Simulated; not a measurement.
Run report: EuCuO₂, density-of-states calculation (part 1 of 2)

- system: EuCuO₂ (4 atoms in the cell)
- method: DFT PBE, scalar-relativistic, plane waves, PAW, no spin polarisation

It belongs to a series of runs on one base structure; here: no spin, no U: the state that is screened. Figures and captions count atoms from 1; the log counts them from 0 in places.

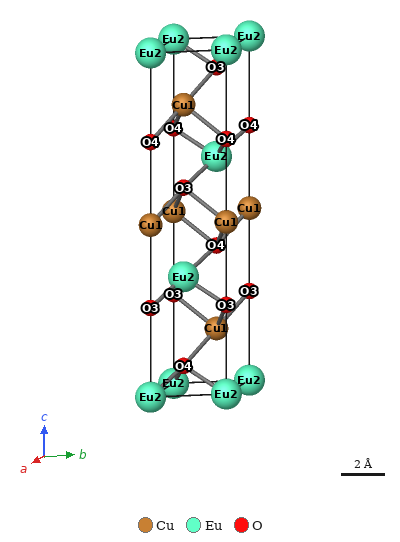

Figure 1. The structure (ball-and-stick view of the cell 3 times as large as that of the calculation, set on its symmetry axes, seen slightly off an axis; atoms are numbered from 1 in the order of the input).

## Input
```yaml
crystal:
  lattice:
    - [1.8402932988, 1.0624938314, 5.5346656757]
    - [-1.8402932988, 1.0624938314, 5.5346656757]
    - [0.0, -2.1249876629, 5.5346656757]
  atoms:
    - { symbol: Cu, position: [0.5, 0.5, 0.5] }
    - { symbol: Eu, position: [0.0, 0.0, 0.0] }
    - { symbol: O, position: [0.2589886542, 0.2589886542, 0.2589886542] }
    - { symbol: O, position: [0.7410113458, 0.7410113458, 0.7410113458] }
basis:
  ecutwfc: 420
  ecutrho_ratio: 4
kpoints:
  mp_grid: { grid: [4, 4, 4] }
hamiltonian:
  xc: pbe
scf:
  occupations: { method: gaussian, width: 0.05 }
  n_extra_bands: 26
output:
  forces: true
  stress: true
  eigenvalues: true
  populations: true
  hubbard: { sites: [{ species: Eu, l: f }] }
  dos: { projected: true, de: 0.02 }
  write_density: true
  write_potential: true
  elf: true
  volumetric_format: npy
```

Run as:
```bash
dft run input.yaml --threads 4 --pin off --max-ram 6144MiB --backend cpu --events-out ev --progress --plain --runs-dir out
```

## What the program printed
```
basis.fft_grid_basis auto: the FFT boxes are laid along the combinations [[1, -1, 0], [0, 1, 0], [0, -1, 1]] of the cell's own vectors, 3.681, 5.929 and 3.681 Å long. The dense box has 25×40×25 points. Along the cell's own vectors, as sized, it would have 40×40×40, 2.56 times as many. Of the 12 symmetry operations that the crystal satisfies within crystal.symmetry.tolerance (time reversal apart; of a slab, those that keep its plane) the dense box along the cell's own vectors carries 12, and the one as laid loses 8 of those. basis.fft_grid_basis: typed keeps the cell's own vectors: state it where this run's energies or levels are differenced outside the engine with another run's, or held beside a run that keeps those vectors. Those combinations have planes normal to reciprocal vector 3, as the cell's own vectors have. Each planar average written beside output.write_density, output.write_potential has a row for each plane of the box: 25. The volumetric files lie along those combinations, not along the cell's own vectors: a cube or XSF file states them, and fields.json those of NumPy files.
Eu: projections on atomic orbitals take those of the free atom [Kr 4d10] 4f7 5s2 5p6 5d0 6s2, of charge +0.00 (hamiltonian.pseudopotentials.projection_atoms); the dataset's partial waves leave at most 1.0e-3 of an orbital's norm unspanned inside its sphere
scf.n_extra_bands = 26 over 24 filled bands (N_el = 48.0): the run solves 50 bands
Engine: dft, x86_64-unknown-linux-gnu
Pseudopotentials: kind: paw
Pseudopotential: Cu, paw, valence charge 19, recommended cutoff 420 eV (normal), Cu.paw
Pseudopotential: Eu, paw, valence charge 17, recommended cutoff 420 eV (normal), Eu.paw
Pseudopotential: O, paw, valence charge 6, recommended cutoff 420 eV (normal), O.paw
Functional definition: PBE
  parameter kappa = 0.804
  parameter beta = 0.06672455060314922
  exchange = pbe_x(kappa = kappa, mu = beta*pi^2/3)
  correlation = pbe_c(beta = beta)
Crystal: 4 atoms, lattice volume = 64.932 Å³
Basis set: ecut = 420 eV, 1261 PW (Γ), FFT grids on a1−a2, a2, −a2+a3, exchange–correlation on 50×80×50 points (8 copies of the dense FFT grid, shifted against one another)
Bands: 50, of which v1, the nominal top of the filled ones, is band 24 counted from 1 (23 counted from 0)
Symmetry: 12 space group operations
Space group: R-3m (ITA 166), of the structure as read, at distance tolerance 4.0e-5 Å
k-points: 13 of 64
Non-local potential: Cu, projectors of the file, l = 0: 3, l = 1: 2, l = 2: 3, l = 3: 1
Non-local potential: Eu, projectors of the file, l = 0: 3, l = 1: 2, l = 2: 2, l = 3: 3
Non-local potential: O, projectors of the file, l = 0: 2, l = 1: 2, l = 2: 1
PAW form: soft (Blöchl's): semilocal exchange-correlation on the pseudo side does not see the compensation charge
PAW one-centre angular grid: Cu, 590 points (default); XC on 64 Gauss nodes
PAW one-centre angular grid: Eu, 590 points (default); XC on 64 Gauss nodes
PAW one-centre angular grid: O, 110 points (default); XC on 64 Gauss nodes
Initial density: superposition of atomic densities (neutral atoms: chi_scale 0, normalization atom), corrected by the library's trained network
Initial wavefunctions: pseudopotential atomic-orbital guess
Functional: x = pbe(κ = 0.804, μ = 0.2195149727645171), c = pbe(β = 0.06672455060314922)
SCF iter   1: F=—  HF=-16521.133768 eV  |F-HF|=—  |Δ(HF+E_count)|=         —  Δρ=9.15e-3  dr2=3.09e-2  ethr=1.77e-3  ⟨swp⟩=5.8  Hψ=2629  notcnv=0  defer=99
preconditioner: auto → LDOS  [metal: Δε(μ)=0.003 eV  Ē_g=17.309 eV  σ=0.050 eV  W_gap=0.03  n_scr=22 (ndim 8)  ℏωp=28.4 eV  f_vac=0.019  D(μ)=61.09/eV (n_scr^D=2440)  β→1.0]
SCF iter   2: F=—  HF=-16521.229880 eV  |F-HF|=—  |Δ(HF+E_count)|=   9.61e-2  Δρ=5.62e-2  dr2=5.85e-1  ethr=6.43e-5  ⟨swp⟩=2.5  Hψ=1085  notcnv=0  defer=200
SCF iter   3: F=—  HF=-16523.456992 eV  |F-HF|=—  |Δ(HF+E_count)|=    2.23e0  Δρ=1.60e-1  dr2=4.93e0  ethr=6.43e-5  ⟨swp⟩=3.0  Hψ=1222  notcnv=0  defer=200  recentre
SCF iter   4: F=—  HF=-16521.181763 eV  |F-HF|=—  |Δ(HF+E_count)|=    2.28e0  Δρ=3.31e-2  dr2=2.19e-1  ethr=6.43e-5  ⟨swp⟩=2.5  Hψ=1103  notcnv=0  defer=244
SCF iter   5: F=—  HF=-16521.184829 eV  |F-HF|=—  |Δ(HF+E_count)|=   3.07e-3  Δρ=3.05e-2  dr2=1.88e-1  ethr=6.43e-5  ⟨swp⟩=2.0  Hψ=402  notcnv=0  defer=244
SCF iter   6: F=—  HF=-16521.180910 eV  |F-HF|=—  |Δ(HF+E_count)|=   3.92e-3  Δρ=1.87e-2  dr2=7.26e-2  ethr=6.43e-5  ⟨swp⟩=2.0  Hψ=402  notcnv=0  defer=244
SCF iter   7: F=—  HF=-16521.244801 eV  |F-HF|=—  |Δ(HF+E_count)|=   6.39e-2  Δρ=5.77e-2  dr2=6.31e-1  ethr=6.43e-5  ⟨swp⟩=2.0  Hψ=406  notcnv=0  defer=244  recentre
SCF iter   8: F=—  HF=-16521.228845 eV  |F-HF|=—  |Δ(HF+E_count)|=   1.60e-2  Δρ=4.92e-2  dr2=4.58e-1  ethr=6.43e-5  ⟨swp⟩=1.0  Hψ=386  notcnv=0  defer=244
SCF iter   9: F=—  HF=-16521.353877 eV  |F-HF|=—  |Δ(HF+E_count)|=   1.25e-1  Δρ=8.21e-2  dr2=1.28e0  ethr=6.43e-5  ⟨swp⟩=2.0  Hψ=406  notcnv=0  defer=244  recentre
SCF iter  10: F=—  HF=-16521.240029 eV  |F-HF|=—  |Δ(HF+E_count)|=   1.14e-1  Δρ=5.15e-2  dr2=5.00e-1  ethr=6.43e-5  ⟨swp⟩=2.0  Hψ=413  notcnv=0  defer=244
SCF iter  11: F=—  HF=-16521.207824 eV  |F-HF|=—  |Δ(HF+E_count)|=   3.22e-2  Δρ=9.31e-3  dr2=1.15e-2  ethr=6.43e-5  ⟨swp⟩=2.0  Hψ=406  notcnv=0  defer=244
SCF iter  12: F=—  HF=-16521.223716 eV  |F-HF|=—  |Δ(HF+E_count)|=   1.59e-2  Δρ=1.60e-2  dr2=4.54e-2  ethr=2.40e-5  ⟨swp⟩=2.2  Hψ=540  notcnv=0  defer=235
SCF iter  13: F=—  HF=-16521.251377 eV  |F-HF|=—  |Δ(HF+E_count)|=   2.77e-2  Δρ=1.90e-2  dr2=6.34e-2  ethr=2.40e-5  ⟨swp⟩=1.9  Hψ=720  notcnv=0  defer=205
SCF iter  14: F=—  HF=-16521.257581 eV  |F-HF|=—  |Δ(HF+E_count)|=   6.20e-3  Δρ=2.35e-2  dr2=1.08e-1  ethr=2.40e-5  ⟨swp⟩=2.2  Hψ=787  notcnv=0  defer=205
SCF iter  15: F=—  HF=-16521.249555 eV  |F-HF|=—  |Δ(HF+E_count)|=   8.03e-3  Δρ=1.26e-2  dr2=3.03e-2  ethr=2.40e-5  ⟨swp⟩=2.0  Hψ=821  notcnv=0  defer=205
SCF iter  16: F=—  HF=-16521.244050 eV  |F-HF|=—  |Δ(HF+E_count)|=   5.50e-3  Δρ=8.15e-3  dr2=1.21e-2  ethr=2.40e-5  ⟨swp⟩=1.0  Hψ=436  notcnv=0  defer=205
SCF iter  17: F=—  HF=-16521.243038 eV  |F-HF|=—  |Δ(HF+E_count)|=   1.01e-3  Δρ=4.72e-3  dr2=3.45e-3  ethr=2.40e-5  ⟨swp⟩=1.0  Hψ=436  notcnv=0  defer=205
SCF iter  18: F=—  HF=-16521.244601 eV  |F-HF|=—  |Δ(HF+E_count)|=   1.56e-3  Δρ=2.88e-3  dr2=8.96e-4  ethr=7.18e-6  ⟨swp⟩=1.0  Hψ=436  notcnv=0  defer=205
SCF iter  19: F=—  HF=-16521.247023 eV  |F-HF|=—  |Δ(HF+E_count)|=   2.42e-3  Δρ=3.27e-3  dr2=1.45e-3  ethr=1.87e-6  ⟨swp⟩=1.0  Hψ=436  notcnv=0  defer=205
SCF iter  20: F=—  HF=-16521.249320 eV  |F-HF|=—  |Δ(HF+E_count)|=   2.30e-3  Δρ=5.30e-3  dr2=4.41e-3  ethr=1.87e-6  ⟨swp⟩=1.0  Hψ=436  notcnv=0  defer=205
SCF iter  21: F=—  HF=-16521.252824 eV  |F-HF|=—  |Δ(HF+E_count)|=   3.50e-3  Δρ=2.96e-3  dr2=7.14e-4  ethr=1.87e-6  ⟨swp⟩=1.0  Hψ=436  notcnv=0  defer=205
SCF iter  22: F=—  HF=-16521.260590 eV  |F-HF|=—  |Δ(HF+E_count)|=   7.77e-3  Δρ=3.88e-3  dr2=1.58e-3  ethr=1.49e-6  ⟨swp⟩=2.1  Hψ=524  notcnv=0  defer=205
SCF iter  23: F=—  HF=-16521.257128 eV  |F-HF|=—  |Δ(HF+E_count)|=   3.46e-3  Δρ=5.62e-3  dr2=4.67e-3  ethr=1.49e-6  ⟨swp⟩=2.1  Hψ=677  notcnv=0  defer=205
SCF iter  24: F=—  HF=-16521.253070 eV  |F-HF|=—  |Δ(HF+E_count)|=   4.06e-3  Δρ=3.66e-3  dr2=2.83e-3  ethr=1.49e-6  ⟨swp⟩=2.1  Hψ=782  notcnv=0  defer=205
SCF iter  25: F=—  HF=-16521.250667 eV  |F-HF|=—  |Δ(HF+E_count)|=   2.40e-3  Δρ=3.55e-3  dr2=2.56e-3  ethr=1.49e-6  ⟨swp⟩=1.8  Hψ=569  notcnv=0  defer=210
SCF iter  26: F=—  HF=-16521.248545 eV  |F-HF|=—  |Δ(HF+E_count)|=   2.12e-3  Δρ=1.77e-3  dr2=5.89e-4  ethr=1.49e-6  ⟨swp⟩=2.8  Hψ=714  notcnv=0  defer=210
SCF iter  27: F=—  HF=-16521.247604 eV  |F-HF|=—  |Δ(HF+E_count)|=   9.41e-4  Δρ=2.41e-3  dr2=1.71e-3  ethr=1.23e-6  ⟨swp⟩=2.1  Hψ=806  notcnv=0  defer=207
SCF iter  28: F=—  HF=-16521.248292 eV  |F-HF|=—  |Δ(HF+E_count)|=   6.87e-4  Δρ=2.29e-3  dr2=9.43e-4  ethr=1.23e-6  ⟨swp⟩=2.0  Hψ=551  notcnv=0  defer=208
SCF iter  29: F=—  HF=-16521.248787 eV  |F-HF|=—  |Δ(HF+E_count)|=   4.95e-4  Δρ=2.20e-3  dr2=6.69e-4  ethr=1.23e-6  ⟨swp⟩=1.1  Hψ=440  notcnv=0  defer=208
SCF iter  30: F=—  HF=-16521.247824 eV  |F-HF|=—  |Δ(HF+E_count)|=   9.63e-4  Δρ=2.01e-3  dr2=6.51e-4  ethr=1.23e-6  ⟨swp⟩=1.0  Hψ=439  notcnv=0  defer=208
SCF iter  31: F=—  HF=-16521.247268 eV  |F-HF|=—  |Δ(HF+E_count)|=   5.56e-4  Δρ=1.10e-3  dr2=1.96e-4  ethr=1.23e-6  ⟨swp⟩=1.0  Hψ=439  notcnv=0  defer=208
SCF iter  32: F=—  HF=-16521.247088 eV  |F-HF|=—  |Δ(HF+E_count)|=   1.80e-4  Δρ=1.57e-3  dr2=4.10e-4  ethr=4.07e-7  ⟨swp⟩=1.0  Hψ=439  notcnv=0  defer=208
SCF iter  33: F=—  HF=-16521.246799 eV  |F-HF|=—  |Δ(HF+E_count)|=   2.89e-4  Δρ=8.24e-4  dr2=1.51e-4  ethr=4.07e-7  ⟨swp⟩=1.0  Hψ=439  notcnv=0  defer=208
SCF iter  34: F=—  HF=-16521.246827 eV  |F-HF|=—  |Δ(HF+E_count)|=   2.81e-5  Δρ=9.02e-4  dr2=1.60e-4  ethr=3.16e-7  ⟨swp⟩=1.0  Hψ=439  notcnv=0  defer=208
SCF iter  35: F=—  HF=-16521.246903 eV  |F-HF|=—  |Δ(HF+E_count)|=   7.61e-5  Δρ=5.06e-4  dr2=9.93e-5  ethr=3.16e-7  ⟨swp⟩=2.2  Hψ=566  notcnv=0  defer=208
SCF iter  36: F=—  HF=-16521.246808 eV  |F-HF|=—  |Δ(HF+E_count)|=   9.59e-5  Δρ=1.83e-4  dr2=1.19e-5  ethr=2.07e-7  ⟨swp⟩=2.1  Hψ=596  notcnv=0  defer=208
SCF iter  37: F=—  HF=-16521.246801 eV  |F-HF|=—  |Δ(HF+E_count)|=   6.40e-6  Δρ=8.24e-5  dr2=1.79e-6  ethr=2.47e-8  ⟨swp⟩=1.8  Hψ=454  notcnv=0  defer=208
SCF iter  38: F=—  HF=-16521.246800 eV  |F-HF|=—  |Δ(HF+E_count)|=   1.45e-6  Δρ=8.72e-5  dr2=2.97e-6  ethr=3.72e-9  ⟨swp⟩=2.5  Hψ=710  notcnv=0  defer=208
SCF iter  39: F=—  HF=-16521.246803 eV  |F-HF|=—  |Δ(HF+E_count)|=   3.04e-6  Δρ=4.73e-5  dr2=6.67e-7  ethr=3.72e-9  ⟨swp⟩=2.0  Hψ=683  notcnv=0  defer=208
SCF iter  40: F=—  HF=-16521.246800 eV  |F-HF|=—  |Δ(HF+E_count)|=   2.66e-6  Δρ=3.12e-5  dr2=1.86e-7  ethr=1.39e-9  ⟨swp⟩=2.1  Hψ=682  notcnv=0  defer=208
SCF iter  41: F=—  HF=-16521.246799 eV  |F-HF|=—  |Δ(HF+E_count)|=   6.84e-7  Δρ=1.57e-5  dr2=5.83e-8  ethr=2.08e-10  ⟨swp⟩=15.4  Hψ=5276  notcnv=0
SCF iter  42: F=—  HF=-16521.246799 eV  |F-HF|=—  |Δ(HF+E_count)|=   1.93e-8  Δρ=2.92e-5  dr2=1.66e-7  ethr=1.22e-10  ⟨swp⟩=7.5  Hψ=2527  notcnv=0  recentre
SCF iter  43: F=-16521.246799 eV  HF=-16521.246799 eV  |F-HF|=3.69e-8  |Δ(HF+E_count)|=   2.51e-8  Δρ=9.38e-6  dr2=1.97e-8  ethr=1.22e-10  ⟨swp⟩=6.8  Hψ=2680  notcnv=0
SCF 1 converged in 43 iterations: F = -16521.246799 eV  dr2 = 1.97e-8
  greatest PAW one-centre occupation: 1.000 electrons in one spin orbital (limit 2), on the Cu atom at site 0 (counted from 0), in its partial waves of l = 0
Following the negative reading down, search 1: the free energy F (with its fill's electron-count term) along its direction. At the converged state itself: F - F(close) = +3.638e-12 eV
  point 1 (+, 4.0e-4 eV away): F - F(close) = -1.037e-5 eV
  point 2 (+, 1.6e-3 eV away): F - F(close) = -3.554e-5 eV
  point 3 (+, 6.4e-3 eV away): F - F(close) = -8.883e-5 eV
  point 4 (+, 2.6e-2 eV away): F - F(close) = +2.292e-4 eV
  point 5 (-, 4.0e-4 eV away): F - F(close) = -9.492e-6 eV
  point 6 (-, 1.6e-3 eV away): F - F(close) = -3.846e-5 eV
  point 7 (-, 6.4e-3 eV away): F - F(close) = -1.226e-4 eV
  point 8 (-, 2.6e-2 eV away): F - F(close) = +2.429e-4 eV
Initial density: handed on by an earlier stage of this run
Initial wavefunctions: those handed on with the density
iter 1 solved again at ethr=3.96e-5 eV; its pass at ethr=3.10e-3 eV (dr2=1.90e-2 eV) is discarded
```

The PBE single point behind this (4 atoms in its input) needed 7.7 s of wall time on 4 threads of Intel Xeon Platinum 8375C (Ice Lake), with a peak memory of 0.51 GiB. The host was shared, and the program was a development build.
